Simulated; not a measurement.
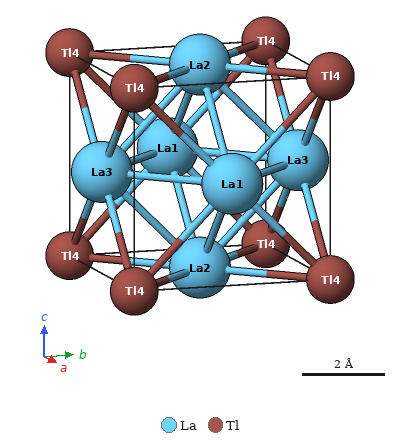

*The input geometry (ball-and-stick view of the cell of the calculation, seen slightly off an axis; atoms are numbered from 1 in the order of the input).*

Near neighbours in the crystal (not all of them lie inside the picture): La has 8 La at 3.58 Å and 4 Tl at 3.58 Å; Tl has 12 La at 3.58 Å.

**La₃Tl: single-point calculation**

- system: La₃Tl (Pm-3m, 4 atoms in the cell)
- method: DFT, PBE, plane waves, PAW, spin-orbit coupling

The structure was built on a prototype by a generator; it need not be a known phase. The run did not end well. Figures and captions count atoms from 1; the log counts them from 0 in places.

The input
```yaml
crystal:
  lattice:
    - [5.0600023955, 0.0, 0.0]
    - [0.0, 5.0600023955, 0.0]
    - [0.0, 0.0, 5.0600023955]
  atoms:
    - { symbol: La, position: [0.0, 0.5, 0.5] }
    - { symbol: La, position: [0.5, 0.5, 0.0] }
    - { symbol: La, position: [0.5, 0.0, 0.5] }
    - { symbol: Tl, position: [0.0, 0.0, 0.0] }
  symmetry: { detect: false }
basis:
  ecutwfc: 420
  ecutrho_ratio: 4
kpoints:
  mp_grid: { grid: [6, 6, 6] }
hamiltonian:
  xc: pbe
scf:
  occupations: { method: gaussian, width: 0.05 }
output:
  forces: true
  stress: true
magnetization:
  noncollinear: true
  spin_orbit: true
accuracy: medium
```

Hardware: 8 threads of Intel Xeon @ 2.70GHz, 189 GiB of memory available, shared host.

Launch command:
```bash
dft run input.yaml --threads 8 --pin off --max-ram 15360MiB --backend cpu --events-out ev --progress --plain --runs-dir out
```

What the program printed
```
Engine: dft, x86_64-unknown-linux-gnu
Pseudopotentials: kind: paw_fr
Pseudopotential: La, paw_fr, valence charge 11, recommended cutoff 420 eV (normal), La.paw#standard-fr
Pseudopotential: Tl, paw_fr, valence charge 13, recommended cutoff 420 eV (normal), Tl.paw#standard-fr
Functional definition: PBE
  parameter kappa = 0.804
  parameter beta = 0.06672455060314922
  exchange = pbe_x(kappa = kappa, mu = beta*pi^2/3)
  correlation = pbe_c(beta = beta)
non-collinear run that drives no moment, with spin-orbit: no starting moment large enough to seed its density (crystal.atoms[].spin), no starting occupations that ask for one, no magnetisation constraint and no magnetic field, so the semilocal B_xc is pinned to zero
Crystal: 4 atoms, lattice volume = 129.554 Å³
Basis set: ecut = 420 eV, 2517 PW (Γ), exchange–correlation on 72×72×72 points (8 copies of the dense FFT grid, shifted against one another)
Bands: 56, of which v1, the nominal top of the filled ones, is band 46 counted from 1 (45 counted from 0)
Symmetry: 1 space group operations
k-points: 216
Projection manifold: j_resolved (fully-relativistic pseudo-atomic orbitals)
Non-local potential: La, projectors of the file, l = 0: 3, l = 1: 4, l = 2: 4, l = 3: 6
Non-local potential: Tl, projectors of the file, l = 0: 2, l = 1: 4, l = 2: 4, l = 3: 2
PAW form: soft (Blöchl's): semilocal exchange-correlation on the pseudo side does not see the compensation charge
PAW one-centre angular grid: La, 590 points (default); XC on 64 Gauss nodes
PAW one-centre angular grid: Tl, 590 points (default); XC on 64 Gauss nodes
Initial density: superposition of atomic densities (chi_scale 0.1, normalization cell, long waves kept (reshape's long-wave potential 0.00 eV rms))
Initial wavefunctions: pseudopotential atomic-orbital guess
Functional: x = pbe(κ = 0.804, μ = 0.2195149727645171), c = pbe(β = 0.06672455060314922)
SCF iter   1: F=—  HF=-30248.998527 eV  |F-HF|=—  |Δ(HF+E_count)|=         —  Δρ=4.17e-2  dr2=6.56e0  dr2_m=2.74e-9 (ungated)  ethr=3.10e-3  |M|=2.36e-6 ∫|m|=3.05e-4 μB  |m|>n=0.0e0 m-floor=0.0e0 τ_xc=0.0e0  β_m=0.30  ⟨swp⟩=5.1  Hψ=70312  notcnv=0
preconditioner: auto → Kerker (q_TF=auto, 2.296 Å⁻¹)  [metal: Δε(μ)=0.036 eV  Ē_g=10.713 eV  σ=0.050 eV  W_gap=0.35  n_scr=26 (ndim 8)  ℏωp=20.6 eV  f_vac=0.000  D(μ)=8.33/eV (n_scr^D=80)]
spin=Noncollinear: Kerker preconditioning applied to the charge; magnetization (m_x, m_y, m_z) channels mix plain (no charge-response kernel on spin).
SCF iter   2: F=—  HF=-30248.046085 eV  |F-HF|=—  |Δ(HF+E_count)|=   9.52e-1  Δρ=2.74e-2  dr2=2.98e0  dr2_m=2.87e-10 (ungated)  ethr=3.10e-3  |M|=5.65e-7 ∫|m|=5.36e-5 μB  |m|>n=0.0e0 m-floor=0.0e0 τ_xc=0.0e0  β_m=0.57  ⟨swp⟩=2.1  Hψ=20378  notcnv=0  defer=600
SCF iter   3: F=—  HF=-30247.282793 eV  |F-HF|=—  |Δ(HF+E_count)|=   7.63e-1  Δρ=6.07e-3  dr2=1.28e-1  dr2_m=1.42e-9 (ungated)  ethr=3.10e-3  |M|=3.65e-6 ∫|m|=1.00e-4 μB  |m|>n=0.0e0 m-floor=0.0e0 τ_xc=0.0e0  β_m=0.73  ⟨swp⟩=3.2  Hψ=21723  notcnv=0  defer=606
SCF iter   4: F=—  HF=-30247.252433 eV  |F-HF|=—  |Δ(HF+E_count)|=   3.04e-2  Δρ=1.43e-3  dr2=2.83e-3  dr2_m=5.62e-10 (ungated)  ethr=2.78e-4  |M|=7.25e-6 ∫|m|=2.20e-5 μB  |m|>n=0.0e0 m-floor=0.0e0 τ_xc=0.0e0  β_m=0.83  ⟨swp⟩=3.9  Hψ=22127  notcnv=0  defer=564
SCF iter   5: F=—  HF=-30247.251880 eV  |F-HF|=—  |Δ(HF+E_count)|=   5.53e-4  Δρ=3.87e-4  dr2=3.38e-4  dr2_m=1.51e-11 (ungated)  ethr=6.14e-6  |M|=3.33e-7 ∫|m|=4.46e-6 μB  |m|>n=0.0e0 m-floor=0.0e0 τ_xc=0.0e0  β_m=0.91  ⟨swp⟩=2.0  Hψ=17881  notcnv=0  defer=564
SCF iter   6: F=—  HF=-30247.251815 eV  |F-HF|=—  |Δ(HF+E_count)|=   6.50e-5  Δρ=8.28e-5  dr2=1.30e-5  dr2_m=3.75e-12 (ungated)  ethr=7.34e-7  |M|=4.30e-7 ∫|m|=3.48e-6 μB  |m|>n=0.0e0 m-floor=0.0e0 τ_xc=0.0e0  β_m=0.96  ⟨swp⟩=2.1  Hψ=20649  notcnv=0  defer=564
SCF iter   7: F=—  HF=-30247.251862 eV  |F-HF|=—  |Δ(HF+E_count)|=   4.72e-5  Δρ=1.35e-5  dr2=2.97e-7  dr2_m=5.73e-13 (ungated)  ethr=2.82e-8  |M|=2.59e-7 ∫|m|=9.47e-7 μB  |m|>n=0.0e0 m-floor=0.0e0 τ_xc=0.0e0  β_m=0.98  ⟨swp⟩=2.6  Hψ=21814  notcnv=0  defer=564
```

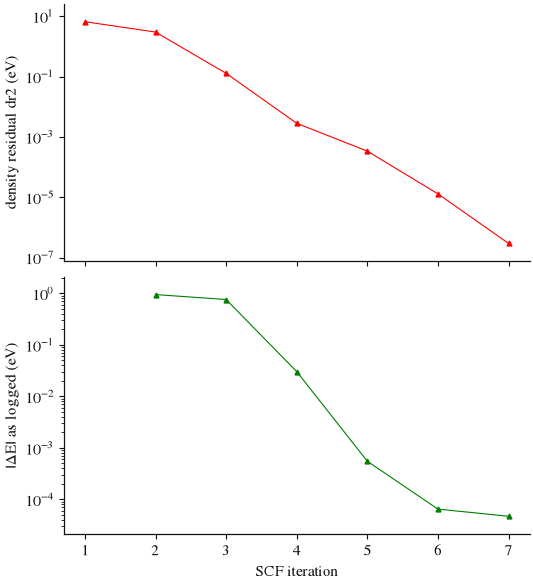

*Convergence of the self-consistent field: density residual dr2 and size of the energy change against the SCF iteration.*

The run ended after 7 iterations.

Outcome

| quantity | value |
| --- | --- |
| outcome | stopped at the time limit |
| space group (tolerance 0.01 Å) | Pm-3m (221) |
| wall time | 70 s (CPU time 9 min) |
| peak memory | 3.6 GiB |

Settings chosen away from the usual ones: crystal.symmetry = {"detect": false}, accuracy = "medium". The run was cut off by its time limit, so the output is incomplete. Warnings of the run: Warning: RAYON_NUM_THREADS=8 ignored (pool sized by the plan → 8); use --threads N.
